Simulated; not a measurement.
# Pt: one candidate of a structure search, part 3 of 3

Where does this trial cell of Pt go when cell and atoms are let free?

DFT PBE, scalar-relativistic, plane waves, PAW. Earlier steps stand in the parts before.

## 4. Relaxation on the finer mesh

The end of the coarse run is the new start.

input.yaml

```yaml
crystal:
  lattice:
    - [2.5171941276, 0.0, 0.0]
    - [0.0, 2.5261121274, 0.0]
    - [0.0, 0.0, 23.8]
  atoms:
    - { symbol: Pt, position: [0.0, 0.5, 0.2941176471] }
  periodic: [true, true, false]
basis:
  ecutwfc: 420
kpoints:
  mp_grid: { grid: [22, 22, 1] }
hamiltonian:
  xc: pbe
scf:
  occupations: { method: gaussian, width: 0.1 }
output:
  forces: true
  stress: true
  eigenvalues: true
  write_density: true
  write_potential: true
  elf: true
  volumetric_format: npy
relax:
  adjacent_minimum: "off"
  f_tol: 0.01
  max_steps: 80
  cell: { stress_2d_tol: 0.02 }
```

The run is started by

```console
dft run input.yaml --threads 1 --pin off --max-ram 2048MiB --backend cpu --events-out ev --progress --plain --runs-dir out
```

Standard output (excerpt; [...] marks lines left out):

```text
Warning: RAYON_NUM_THREADS=1 ignored (pool sized by the plan → 1); use --threads N
[...]
Pseudopotentials: kind: paw
Pseudopotential: Pt, paw, valence charge 18, recommended cutoff 420 eV (normal), Pt.paw
Functional definition: PBE
[...]
Crystal: 1 atoms, lattice volume = 151.337 Å³
Basis set: ecut = 420 eV, 2939 PW (Γ), exchange–correlation on 36×36×320 points (8 copies of the dense FFT grid, shifted against one another)
[...]
--- Relaxed structure (4 steps of the walk, 4 accepted, 1 SCFs on fresh bases) ---
  F+E_penalty+E_count = -12521.67378732 eV   max|allowed force component| = 0.000e0 eV/Å   (the final SCF, on the basis selected at the relaxed cell)
  cell:  # Å, volume = 151.5106 Å³
    - [2.5230497982576927, 2.7291643313748267e-34, 0.0]
    - [2.7388333063237604e-34, 2.523134198003456, 0.0]
    - [0.0, 0.0, 23.8]
  atoms:
    - { symbol: Pt, position: [-1.0691058840368783e-50, 0.5000000000000001, 0.29411764710000005] }
```

Wall time 2.3 min (1 thread of Arm Neoverse V1, shared host); peak memory 0.57 GiB.

The steps of the relaxation:

```csv
step,energy from step 1 (eV/cell),largest force component (eV/Å),area (Å²)
1,0.0000,0.0000,6.359
2,-0.0001,0.0000,6.367
3,-0.0001,0.0000,6.367
4,-0.0001,0.0000,6.366
5,-0.0001,0.0000,6.366
```

Step 1 is the start. The plane-wave basis is chosen anew at step 5, where the geometry repeats and the energy can jump.

```csv
,before,after
a (Å),2.517,2.523
b (Å),2.526,2.523
γ (°),90.0,90.0
area (Å²/atom),6.36,6.37
thickness between outermost nuclei (Å),0.00,0.00
shortest distance (Å),2.517,2.523
layer group,p4/mmm (No. 61),p4/mmm (No. 61)
```

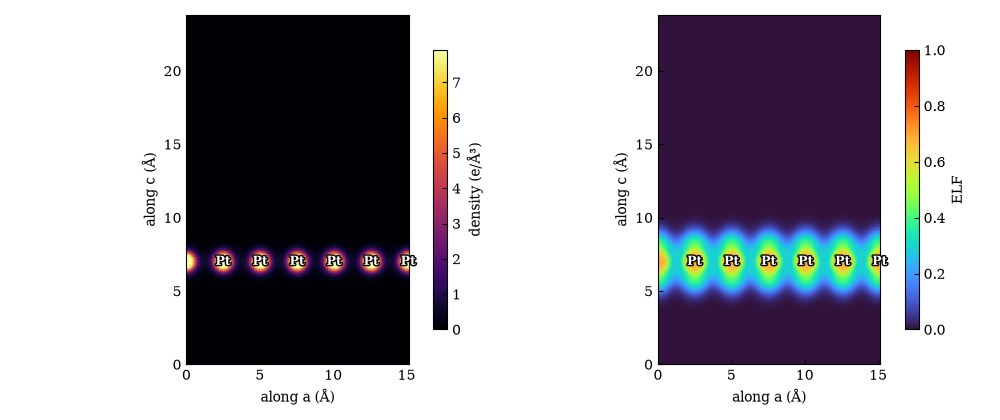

Density (left) and ELF (right) in a lattice plane of the grid's cell (edges 2.52 and 23.80 Å, at 0.500 of the third edge), which holds Pt. Only atoms in the plane are labelled; the density scale stops at 7.92 e/Å³. Both are smooth fields of the valence electrons: close to the nuclei they are not physical.

## 5. Changing settings: mp_grid.shift [0.5, 0.5, 0.0]

input.yaml

```yaml
crystal:
  lattice:
    - [2.5230497983, 0.0, 0.0]
    - [0.0, 2.523134198, 0.0]
    - [0.0, 0.0, 23.8]
  atoms:
    - { symbol: Pt, position: [0.0, 0.5, 0.2941176471] }
  periodic: [true, true, false]
basis:
  ecutwfc: 420
kpoints:
  mp_grid: { grid: [22, 22, 1], shift: [0.5, 0.5, 0.0] }
hamiltonian:
  xc: pbe
scf:
  occupations: { method: gaussian, width: 0.1 }
output:
  forces: true
  eigenvalues: true
  stress: true
```

The run is started by

```console
dft run input.yaml --threads 1 --pin off --max-ram 2048MiB --backend cpu --events-out ev --progress --plain --runs-dir out
```

Standard output (excerpt; [...] marks lines left out):

```text
Warning: 8 symmetry operations that the atoms keep within the bar at which the run's group was sought (crystal.symmetry.tolerance 1.0e-5, or twice it) were not taken beside the 8 unitary ones that the detection took (of a slab, those that keep its plane). If the more symmetric cell is [...]
Warning: RAYON_NUM_THREADS=1 ignored (pool sized by the plan → 1); use --threads N
[...]
Pseudopotentials: kind: paw
Pseudopotential: Pt, paw, valence charge 18, recommended cutoff 420 eV (normal), Pt.paw
Functional definition: PBE
[...]
Crystal: 1 atoms, lattice volume = 151.511 Å³
[...]
Free energy (F): -12521.673937 eV
[...]
E sigma→0 (E₀):  -12521.668924 eV
Entropy (-TS):   -0.010026 eV (-10.026 meV/atom)
Fermi energy:    -6.192381 eV
[...]
--- Forces (eV/Å), atoms counted from 1 ---
  atom   1  Pt     0.00000000     0.00000000     0.00000000
[...]
--- 2D stress c σ (N/m, compression-positive) ---
       -0.001735       0.000000       0.000000
        0.000000      -0.003081       0.000000
        0.000000       0.000000       0.000000
  P = ½ c Tr σ = -0.0024 N/m
--- Band table (eV; the first three rows and the last of 121) ---
  k-point 0: bands = ["-103.9529", "-58.0422", "-58.0419", "-57.7913", "-13.2581", "-12.0291", "-8.4419", "-6.2629", "-6.1986", "-5.2629", "-4.3306", "-0.2490", "0.1484"]
[...]
```

Wall time 16 s (1 thread of Arm Neoverse V1, shared host); peak memory 0.49 GiB.

```csv
run,ending,energy change,gap (eV),force (eV/Å),cycles,time
step 4,converged,0,0.00,0.00,-,2.3 min
variant,converged,-0.1 meV/atom,0.00,0.00,6,16 s
```

Changing the k-point mesh hardly moves the energy: -0.1 meV/atom.

## 6. Summary of results

What follows sums up all 3 parts. Changes of volume or cell count from the first structure of part 1.

| quantity | value |
| --- | --- |
| symmetry at the end (tolerance 0.05 Å) | layer group p4/mmm (No. 61) |
| relaxed cell | a = 2.523 Å, b = 2.523 Å, γ = 90.0° |
| area | 6.37 Å²/atom |
| thickness between outermost nuclei | 0.00 Å |
| energy over the standard state | +1.35 eV/atom |
| gap on the mesh | none (metal) |

The symmetry goes from layer group pmmm (No. 37) to layer group p4/mmm (No. 61), and the area per atom shrinks by 5.0 % from the first guess. It lies above the element's standard state, so it is metastable at best. No finished test with a distortion of lower symmetry is shown, so the end may be a saddle point. The runs treat Pt without spin-orbit coupling.
